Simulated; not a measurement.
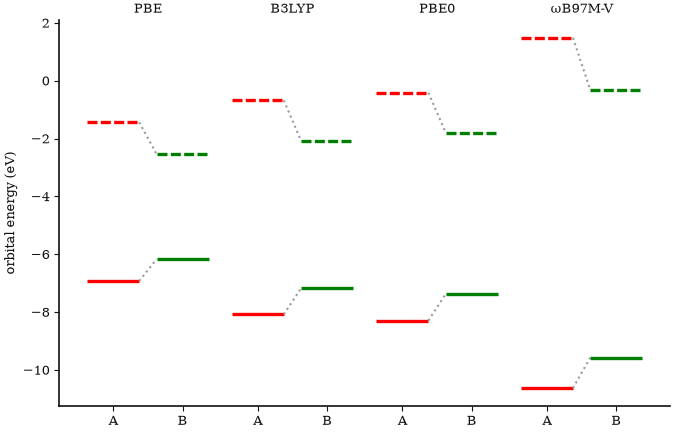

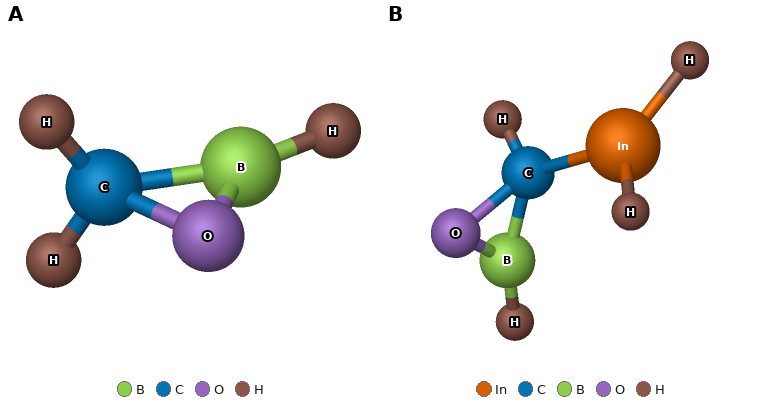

One change: A, CH₃BO (SMILES B1CO1), becomes B, CH₄BInO (SMILES [InH2][C@H]1BO1). H on C is replaced by InH₂. HOMO (solid) and LUMO (dashed) computed in def2-TZVPP at PBE0-D4/def2-TZVP geometries, both minima by their frequencies, gas phase. Empty levels above zero depend strongly on the basis.

Question: What does the change do to HOMO and LUMO?

Answer: PBE: the HOMO rises by 0.76 eV, the LUMO falls by 1.10 eV, and the separation goes from 5.49 to 3.63 eV. B3LYP: the HOMO rises by 0.91 eV, the LUMO falls by 1.41 eV, and the separation goes from 7.39 to 5.08 eV. PBE0: the HOMO rises by 0.92 eV, the LUMO falls by 1.38 eV, and the separation goes from 7.87 to 5.57 eV. ωB97M-V: the HOMO rises by 1.06 eV, the LUMO falls by 1.81 eV, and the separation goes from 12.11 to 9.24 eV.

Question: Do the functionals agree on the effect?

Answer: They agree on the direction for both levels; the HOMO shift lies between 0.76 and 1.06 eV and the LUMO shift between −1.81 and −1.10 eV, while the separations themselves differ by up to 6.6 eV between functionals.

Caveats: core potentials past krypton; spin-orbit coupling is left out, and with In it can shift these values.
